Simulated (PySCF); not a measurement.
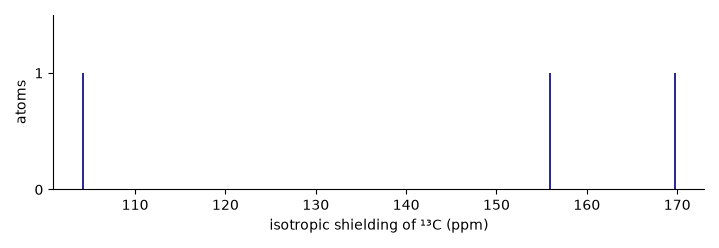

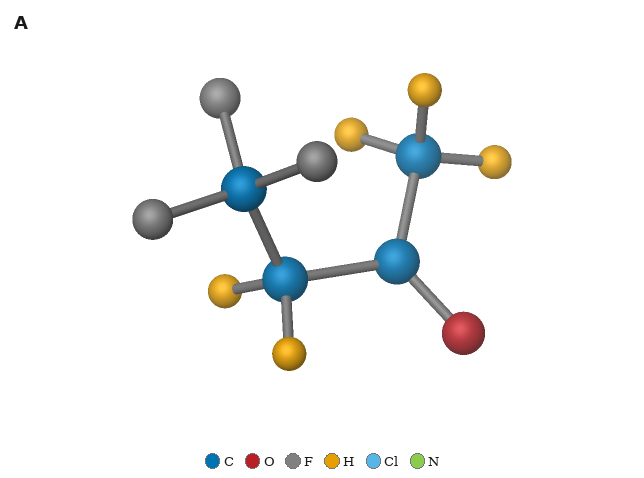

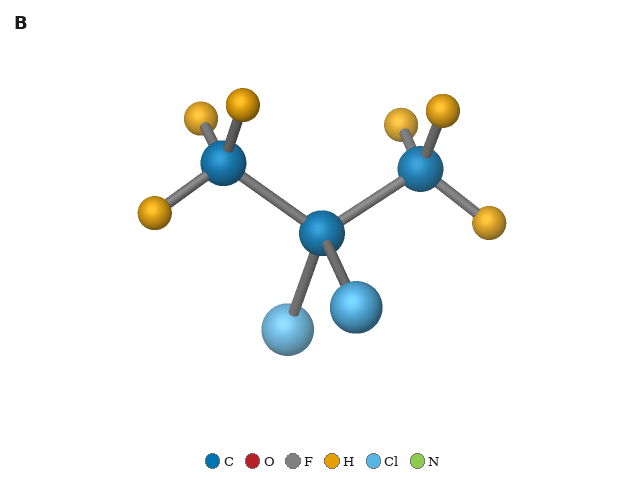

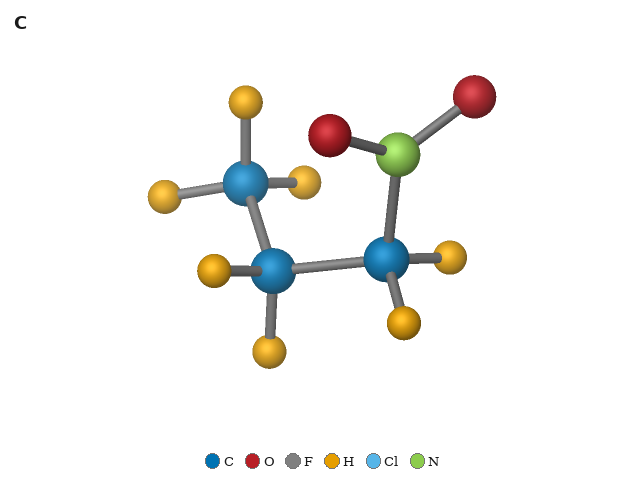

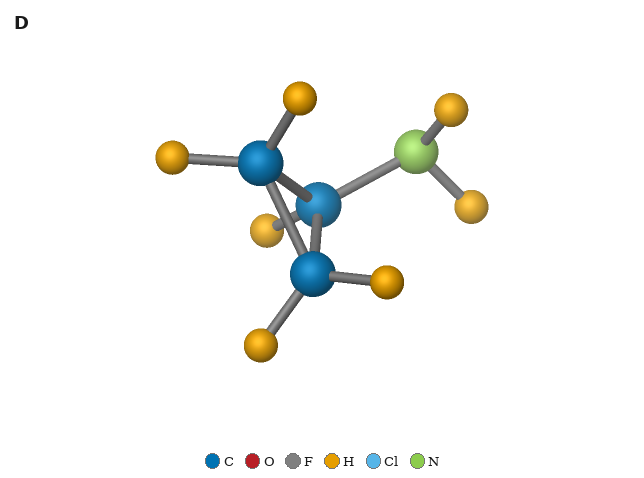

The sticks are computed shieldings of one of the molecules, for one fixed geometry (PBE0-D3(BJ)/def2-TZVP) without averaging over rotations. Low shielding means a high chemical shift. Method: GIAO KT3/pcSseg-2 NMR shielding, non-relativistic, gas phase (PySCF 2.14.0).

**Which molecule gives this pattern?**

C, `CCC[N+](=O)[O-]`. Its 3 C atoms give lines at 104.2, 155.9, 169.7 ppm.

Time and hardware: 4 timed runs behind this (KT3/pcSseg-2 NMR shielding; inputs of 11 to 13 atoms) took 25 to 83 s of wall time each, on one thread of Arm Neoverse V1 or Intel Xeon Platinum 8488C. The hosts were shared with other jobs.
